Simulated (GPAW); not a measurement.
**Dielectric function and optical constants of CdF2**

Wanted: where CdF2 starts to absorb, how strongly, and its refractive index.

Program: GPAW 26.7.0. Level of theory: DFT, LDA, plane-wave PAW (GPAW data sets), scalar-relativistic, RPA, optical limit. Results are calculated unless marked as measured.

## (1) Set-up

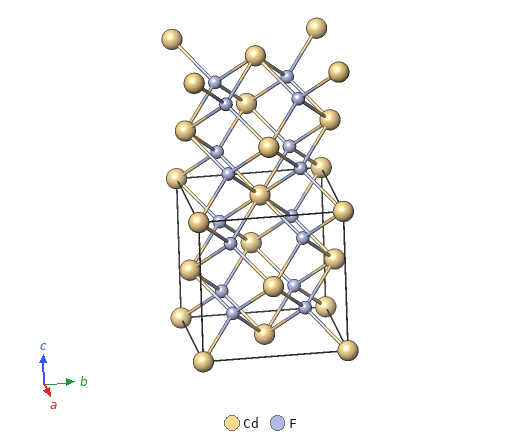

The cell as given, slightly off an axis (cadmium orange, fluorine light blue). 1×1×2 cells are drawn. This picture shows the conventional cell, with its axes. Some periodic images of atoms are drawn too.

## (2) Ground state

The self-consistent density comes first; it also tells whether there is a gap, which decides the occupations and the need for a Drude term.

This step: DFT, LDA, plane-wave PAW (GPAW data sets), scalar-relativistic, ground state (GPAW 26.7.0).

gs.py

```python
from ase import Atoms
from ase.dft.bandgap import bandgap
from gpaw import GPAW, PW, FermiDirac

atoms = Atoms(['Cd', 'F', 'F'],
              cell=[[0.000000000000, 2.694000000000, 2.694000000000],
                    [2.694000000000, 0.000000000000, 2.694000000000],
                    [2.694000000000, 2.694000000000, 0.000000000000]],
              scaled_positions=[[0.000000000000, 0.000000000000, 0.000000000000],
                                [0.750000000000, 0.750000000000, 0.750000000000],
                                [0.250000000000, 0.250000000000, 0.250000000000]],
              pbc=[True, True, True])
atoms.calc = GPAW(mode=PW(500), xc='LDA', kpts={'size': (7, 7, 7), 'gamma': True},
                  occupations=FermiDirac(0.05), maxiter=150, txt='gs.txt')
print('energy (eV)', atoms.get_potential_energy())
print('Fermi level (eV)', atoms.calc.get_fermi_level())
print('valence electrons', atoms.calc.get_number_of_electrons())
print('gap (eV)', bandgap(atoms.calc, output=None)[0])
print('direct gap (eV)', bandgap(atoms.calc, direct=True, output=None)[0])
atoms.calc.write('gs.gpw')
```

On the command line:

```sh
$ OMP_NUM_THREADS=1 python gs.py
```

Numbers of over 12 decimals in the logs are rounded to 6 here.

The program printed:

```text
__  _  _
 | _ |_)|_||  |
 |__||  | ||/\| - 26.7.0

Versions:
  Python: 3.12.14
  ASE:    3.29.0
  Numpy:  2.5.5
  Scipy:  1.18.1
  Libxc:  7.0.0

Input parameters:
  mode=PW(ecut=500.0),
  kpts=MonkhorstPack(size=(7, 7, 7), gamma=True),
  maxiter=150,
  occupations=Occupations(name='fermi-dirac', width=0.05, fixmagmom=False),
  xc=XC(name='LDA')

Diagonalizing LCAO Hamiltonian
Converting LCAO to pw mode

                    F

           F

       Cd

Atoms  # Å, Bohr magnetons
|   | symbol |        x |        y |        z |    initial magnetic moments |
| 0 |     Cd | 0.000000 | 0.000000 | 0.000000 | ( 0.0000,  0.0000,  0.0000) |
| 1 |      F | 4.041000 | 4.041000 | 4.041000 | ( 0.0000,  0.0000,  0.0000) |
| 2 |      F | 1.347000 | 1.347000 | 1.347000 | ( 0.0000,  0.0000,  0.0000) |

Unit cell  # Å
| periodic |        x |        y |        z |  lengths |    angles |
|      yes | 0.000000 | 2.694000 | 2.694000 | 3.809891 | 60.000000 |
|      yes | 2.694000 | 0.000000 | 2.694000 | 3.809891 | 60.000000 |
|      yes | 2.694000 | 2.694000 | 0.000000 | 3.809891 | 60.000000 |

Number of symmetries: 48
Symmetry operations  # r_c * U_cc + t_c -> r_c
|    | kind |            matrix            |
|  0 |  σ   |  1, 0, 0,  1, 0,-1,  1,-1, 0 |
|  1 |  C2  |  1, 0, 0,  1,-1, 0,  1, 0,-1 |
|  2 |  E   |  1, 0, 0,  0, 1, 0,  0, 0, 1 |
|  3 |  σ   |  1, 0, 0,  0, 0, 1,  0, 1, 0 |
|  4 |  C4  |  1, 0,-1,  1, 0, 0,  1,-1, 0 |
|  5 |  S6  |  1, 0,-1,  1,-1, 0,  1, 0, 0 |
|  6 |  σ   |  1, 0,-1,  0, 1,-1,  0, 0,-1 |
|  7 |  C3  |  1, 0,-1,  0, 0,-1,  0, 1,-1 |
|  8 |  S6  |  1,-1, 0,  1, 0, 0,  1, 0,-1 |
|  9 |  C4  |  1,-1, 0,  1, 0,-1,  1, 0, 0 |
| 10 |  C3  |  1,-1, 0,  0,-1, 1,  0,-1, 0 |
| 11 |  σ   |  1,-1, 0,  0,-1, 0,  0,-1, 1 |
| 12 |  σ   |  0, 1, 0,  1, 0, 0,  0, 0, 1 |
| 13 |  C4  |  0, 1, 0,  0, 1,-1, -1, 1, 0 |
| 14 |  C3  |  0, 1, 0,  0, 0, 1,  1, 0, 0 |
| 15 |  S6  |  0, 1, 0, -1, 1, 0,  0, 1,-1 |
| 16 |  C2  |  0, 1,-1,  1, 0,-1,  0, 0,-1 |
| 17 |  σ   |  0, 1,-1,  0, 1, 0, -1, 1, 0 |
| 18 |  S4  |  0, 1,-1,  0, 0,-1,  1, 0,-1 |
| 19 |  C4  |  0, 1,-1, -1, 1, 0,  0, 1, 0 |
| 20 |  C3  |  0, 0, 1,  1, 0, 0,  0, 1, 0 |
| 21 |  σ   |  0, 0, 1,  0, 1, 0,  1, 0, 0 |
| 22 |  S6  |  0, 0, 1,  0,-1, 1, -1, 0, 1 |
| 23 |  C4  |  0, 0, 1, -1, 0, 1,  0,-1, 1 |
| 24 |  S4  |  0, 0,-1,  1, 0,-1,  0, 1,-1 |
| 25 |  C3  |  0, 0,-1,  0, 1,-1,  1, 0,-1 |
| 26 |  C2  |  0, 0,-1,  0,-1, 0, -1, 0, 0 |
| 27 |  S6  |  0, 0,-1, -1, 0, 0,  0,-1, 0 |
| 28 |  S4  |  0,-1, 1,  1,-1, 0,  0,-1, 0 |
| 29 |  C4  |  0,-1, 1,  0, 0, 1, -1, 0, 1 |
| 30 |  C2  |  0,-1, 1,  0,-1, 0,  1,-1, 0 |
| 31 |  σ   |  0,-1, 1, -1, 0, 1,  0, 0, 1 |
| 32 |  C3  |  0,-1, 0,  1,-1, 0,  0,-1, 1 |
| 33 |  S6  |  0,-1, 0,  0, 0,-1, -1, 0, 0 |
| 34 |  S4  |  0,-1, 0,  0,-1, 1,  1,-1, 0 |
| 35 |  C2  |  0,-1, 0, -1, 0, 0,  0, 0,-1 |
| 36 |  C2  | -1, 1, 0,  0, 1, 0,  0, 1,-1 |
| 37 |  S6  | -1, 1, 0,  0, 1,-1,  0, 1, 0 |
| 38 |  S4  | -1, 1, 0, -1, 0, 1, -1, 0, 0 |
| 39 |  C3  | -1, 1, 0, -1, 0, 0, -1, 0, 1 |
| 40 |  S6  | -1, 0, 1,  0, 0, 1,  0,-1, 1 |
| 41 |  C2  | -1, 0, 1,  0,-1, 1,  0, 0, 1 |
| 42 |  C3  | -1, 0, 1, -1, 1, 0, -1, 0, 0 |
| 43 |  S4  | -1, 0, 1, -1, 0, 0, -1, 1, 0 |
| 44 |  C2  | -1, 0, 0,  0, 0,-1,  0,-1, 0 |
| 45 |  i   | -1, 0, 0,  0,-1, 0,  0, 0,-1 |
| 46 |  σ   | -1, 0, 0, -1, 1, 0, -1, 0, 1 |
| 47 |  C2  | -1, 0, 0, -1, 0, 1, -1, 1, 0 |

BZ-sampling:
  Number of BZ points: 343
  Number of IBZ points: 20

  Monkhorst-Pack size: [7, 7, 7]
  Monkhorst-Pack shift: [0, 0, 0]

K-points  # in reciprocal-cell coordinates
|     |                                coordinates |     weight |
|   0 | (  0.00000000,   0.00000000,   0.00000000) | 0.00291545 |
|   1 | (  0.14285714,   0.14285714,   0.00000000) | 0.01749271 |
|   2 | (  0.14285714,   0.14285714,   0.14285714) | 0.02332362 |
|   3 | (  0.28571429,   0.14285714,   0.14285714) | 0.03498542 |
|   4 | (  0.28571429,   0.28571429,   0.00000000) | 0.01749271 |
|   5 | (  0.28571429,   0.28571429,   0.14285714) | 0.06997085 |
|   6 | (  0.28571429,   0.28571429,   0.28571429) | 0.02332362 |
|   7 | (  0.42857143,  -0.28571429,  -0.28571429) | 0.03498542 |
|   8 | (  0.42857143,   0.28571429,  -0.42857143) | 0.13994169 |
|   9 | (  0.42857143,   0.28571429,  -0.28571429) | 0.06997085 |
| ... |                                            |            |
|  19 | (  0.42857143,   0.42857143,   0.42857143) | 0.02332362 |

Plane wave coefficients: 999
Cutoff: 500.0 eV

Spin-components: 1 (collinear spins)
Bands:           17
Projectors:      16
Spin-degeneracy: 2
Datatype:        complex128

Parallelization:
  kpt:    1
  domain: 1
  band:   1

Density:
  Valence electrons: 26.0
  Components: 1
  Grid points: [20 20 20]
  Charge: 0.0  # |e|

Potential:
  Grid points: [20 20 20]

species:
  Cd:
    name:    Cadmium
    id:
    Z:       48.0
    valence: 12
    core:    36
    charge:  0.0  # [|e|]
    compensation charges:
      type: gauss
      rc: 0.38  # [Å]
      lmax: 2
    cutoffs:
      filter: 2.12  # [Å]
      core: 2.62  # [Å]
    projectors
    | kind |    occ | energy [eV] | rcut [Å] |
    |   5s |  2.000 |      -5.950 |    1.191 |
    |   5p |  0.000 |      -1.328 |    1.228 |
    |   4d | 10.000 |     -11.904 |    1.164 |
    |    s |        |      21.261 |    1.191 |
    |    p |        |      25.883 |    1.228 |
    |    d |        |      15.307 |    1.164 |

    Using partial waves for Cd as LCAO basis

  F:
    name:    Fluorine
    id:
    Z:       9.0
    valence: 7
    core:    2
    charge:  0.0  # [|e|]
    compensation charges:
      type: gauss
      rc: 0.20  # [Å]
      lmax: 2
    cutoffs:
      filter: 1.14  # [Å]
      core: 0.74  # [Å]
    projectors
    | kind |    occ | energy [eV] | rcut [Å] |
    |   2s |  2.000 |     -29.647 |    0.635 |
    |   2p |  5.000 |     -11.293 |    0.635 |
    |    s |        |      -2.435 |    0.635 |
    |    p |        |      15.918 |    0.635 |
    |    d |        |       0.000 |    0.635 |

    Using partial waves for F as LCAO basis

Reference energy: -157433.884236  # eV

eigensolver:
  PPCG
  Converge bands: occupied
  niter=2

density mixing:
  MSR1-Mixer
  Pratt-step length: 0.05
  Maximum mixing coefficient: 0.75
  Old densities: 10
  SVD Regularization: 0.005
  Good broyden scale: 1.0
  Trust region scale: 1.0
  Backstep threshold: 4.0
  History deletion threshold: 6.0
  Fourier metric: weight=20.0, sigma=0.015

occupation numbers:
  Fermi-Dirac:
    width: 0.0500  # eV

poisson solver:
  ecut: 4000.0  # eV

xc functional:
  name: None

convergence criteria:
- Maximum [total energy] change in last 3 cyles: 0.0005 eV / valence electron
- Maximum integral of absolute [dens]ity change: 0.0001 electrons / valence electron
- Maximum integral of absolute [eigenst]ate change: 4e-08 eV^2 / valence electron
maximum number of iterations: 150

SCF iterations
|iter     |      energy | eigst |  dens |
|iter:   1||  -14.063231 | -0.81 |       |
|iter:   2||  -13.701896 | -2.12 | -1.08 |
|iter:   3||  -12.656074 | -0.66 | -1.12 |
|iter:   4||  -12.627695 | -2.99 | -1.57 |
|iter:   5||  -12.619238 | -3.50 | -1.89 |
|iter:   6||  -12.619252c| -5.31 | -3.09 |
|iter:   7||  -12.619257c| -6.44 | -3.45 |
|iter:   8||  -12.619257c| -8.42c| -4.64c|

Converged in 8 steps
SCF loop duration: 3.746 s (0.468 s/step)
Energy contributions relative to reference atoms: (reference = -157433.884236)

Energy contributions:
  Kinetic:          27.690514
  Coulomb:         -24.847342
  Zero:              0.380077
  External:          0.000000
  Xc:              -15.842506
  Entropy:          -0.000000
  Spinorbit:         0.000000
  ----------------------------
  Free energy:     -12.619257
  Extrapolated:    -12.619257

dipole moment: (-17.503446, -17.503446, -17.503446)  # |e|*Ang

Fermi level: 2.466
Eigenvalues  # (at kpt = [0.000, 0.000, 0.000])
| band index |      eig [eV] | occ [0-2] |
|          0 |       -19.069 |     2.000 |
|        ... |               |           |
|          5 |        -2.830 |     2.000 |
|          6 |        -2.830 |     2.000 |
|          7 |         0.406 |     2.000 |
|          8 |         0.407 |     2.000 |
|          9 |         0.407 |     2.000 |
|         10 |         0.999 |     2.000 |
|         11 |         0.999 |     2.000 |
|         12 |         0.999 |     2.000 |
|         13 |         4.218 |     0.000 |
|         14 |        13.706 |     0.000 |
|         15 |        13.706 |     0.000 |
|         16 |        13.706 |     0.000 |

Gap: 2.832 eV
Transition (v -> c):
  (s=0, k=9, n=12, [0.43, 0.29, -0.29]) -> (s=0, k=0, n=13, [0.00, 0.00, 0.00])
Direct/indirect transitions are different
Direct gap: 3.218 eV
Transition at: (s=0, k=0, n=12, [0.00, 0.00, 0.00])

--- standard output ---
energy (eV) -12.619257
Fermi level (eV) 2.465605
valence electrons 26.0
gap (eV) 2.832222
direct gap (eV) 3.218371
```

It took 5.7 s on 1 thread of Arm Neoverse V2, shared host; peak memory 0.13 GiB.

This step gave:

| Property | Result |
| --- | --- |
| energy | -12.62 eV |
| Fermi energy | 2.466 eV |
| gap on the k-mesh | 2.832 eV |
| direct gap on the mesh | 3.218 eV |
| electrons | 26 |

There is a gap, 2.83 eV on this mesh (points off the mesh can give less), so no carriers' term is needed.

## (3) Bands for the response

At the fixed density, many empty bands are solved on the mesh of the response, since the spectrum sums over them.

This step: DFT, LDA, plane-wave PAW (GPAW data sets), scalar-relativistic, bands at fixed density (GPAW 26.7.0).

nscf.py

```python
from ase.dft.bandgap import bandgap
from gpaw import GPAW, FermiDirac

calc = GPAW('gs.gpw').fixed_density(kpts={'size': (16, 16, 16), 'gamma': True}, nbands=40, convergence={'bands': 34},
                                    occupations=FermiDirac(0.001), txt='nscf.txt')
print('gap (eV)', bandgap(calc, output=None)[0])
print('direct gap (eV)', bandgap(calc, direct=True, output=None)[0])
print('top band over the Fermi level (eV)', min(calc.get_eigenvalues(kpt=k)[33] for k in range(len(calc.get_ibz_k_points()))) - calc.get_fermi_level())
calc.write('full.gpw', mode='all')
```

On the command line:

```sh
$ OMP_NUM_THREADS=1 python nscf.py
```

The program printed:

```text
Diagonalizing LCAO Hamiltonian
Converting LCAO to pw mode
convergence criteria:
- Maximum integral of absolute [eigenst]ate change: 4e-08 eV^2 / valence electron
maximum number of iterations: 150

SCF iterations
|iter     |      energy | eigst |  dens |
|iter:   1||             | +3.27 |       |
|iter:   2||             | +1.69 |       |
|iter:   3||             | +0.67 |       |
|iter:   4||             | -0.28 |       |
|iter:   5||             | -1.08 |       |
|iter:   6||             | -1.84 |       |
|iter:   7||             | -2.55 |       |
|iter:   8||             | -3.26 |       |
|iter:   9||             | -3.97 |       |
|iter:  10||             | -4.70 |       |
|iter:  11||             | -5.43 |       |
|iter:  12||             | -6.17 |       |
|iter:  13||             | -6.85 |       |
|iter:  14||             | -7.41c|       |
SCF steps: 14
  __  _  _
 | _ |_)|_||  |
 |__||  | ||/\| - 26.7.0

Versions:
  Python: 3.12.14
  ASE:    3.29.0
  Numpy:  2.5.5
  Scipy:  1.18.1
  Libxc:  7.0.0

Input parameters:
  mode=PW(ecut=500.0),
  convergence={'bands': 34},
  gpts=array([20, 20, 20]),
  kpts=MonkhorstPack(size=(16, 16, 16), gamma=True),
  maxiter=150,
  nbands=40,
  occupations=Occupations(name='fermi-dirac', width=0.001, fixmagmom=False),
  parallel={},
  xc=XC(name='LDA')

--- standard output ---
gap (eV) 2.775428
direct gap (eV) 3.218371
top band over the Fermi level (eV) 34.033843
```

The job ended after 1.8 min (1 thread; peak memory 0.27 GiB).

Numbers from this step:

| Item | Value |
| --- | --- |
| gap on the k-mesh | 2.775 eV |

[end of part 1 of 2]

[Machine, clock and banner lines and Python warnings are left out of the logs.]

[Logs are printed without paths, hosts, clocks, repeated set-up lines and the standing remarks that a program may print on its own settings, such as how far it seeks lower states.]

[Hosts, paths, dates, database ids (printed as entryN), source tags and the programs' standing remarks are cut or masked in the printed files.]
